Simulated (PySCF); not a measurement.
Consider C5H11FO.

Input

```
{"job": {"kind": "uv", "xc": "B3LYP", "basis": "def2-SVPD", "nstates": 8, "ntriplets": 3}, "charge": 0, "multiplicity": 1}
C      2.931753     0.096578     0.248353
O      1.594521     0.412184    -0.032939
C      0.815079    -0.723712    -0.337154
C     -0.631674    -0.283960    -0.533688
C     -1.255424     0.177824     0.780187
C     -2.641906     0.773241     0.599388
F     -1.357947    -0.919160     1.625929
H      3.418922    -0.378721    -0.613102
H      3.007088    -0.579505     1.109693
H      3.434144     1.034399     0.477131
H      0.875678    -1.455386     0.482574
H      1.193604    -1.204385    -1.253095
H     -1.210780    -1.117969    -0.932057
H     -0.656492     0.542536    -1.243086
H     -0.582898     0.880452     1.286302
H     -3.075055     1.003772     1.569604
H     -2.578374     1.684879     0.013280
H     -3.288998     0.063253     0.089186
```

Command:

```sh
OMP_NUM_THREADS=1 python probes_run.py task.json out
```

Geometry: GFN2-xTB.

All numbers below come from B3LYP/def2-SVPD, SCF density, gas phase (PySCF).

Question: What can the converged electron density and electron localisation function tell about the bonding?

Answer: C–F (1.39 Å): the density is about 2 e/Å³ at the midpoint, with its minimum of 1.5 e/Å³ about 0.5 Å from C; the ELF peaks at about 0.85 between the atoms (a shared but strongly polarised pair).
C–O (1.40 Å): the density is about 2.1 e/Å³ at the midpoint, with its minimum of 1.8 e/Å³ about 0.5 Å from C; the ELF peaks at about 0.90 between the atoms; a shared but strongly polarised pair.
C–C (1.52 Å): ρ is about 1.7 e/Å³ halfway; the ELF peaks at about 0.95 between the atoms, as expected for localised, covalent bonding.
C–H (1.09 Å): ρ at the midpoint is about 2 e/Å³; the ELF climbs to about 1 towards the hydrogen, as it does in any bond to H; a covalent bond by its length.

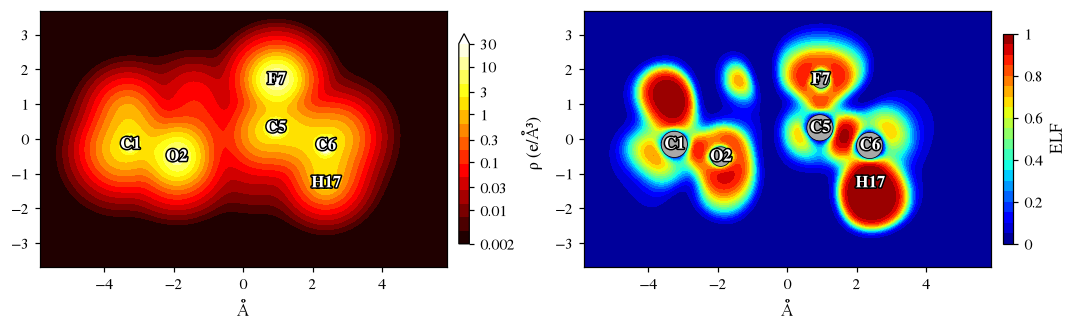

Computed electron density and electron localisation function on the plane of atoms C6, C5 and F7, in this order. Grey discs cover the atomic cores in the ELF map. 

Run time: the TDDFT B3LYP/def2-SVPD run behind this (18 atoms in its input) needed 89 s of wall time on one thread of Arm Neoverse N1, with a peak memory of 0.88 GiB. The host was shared, so the time is rough.
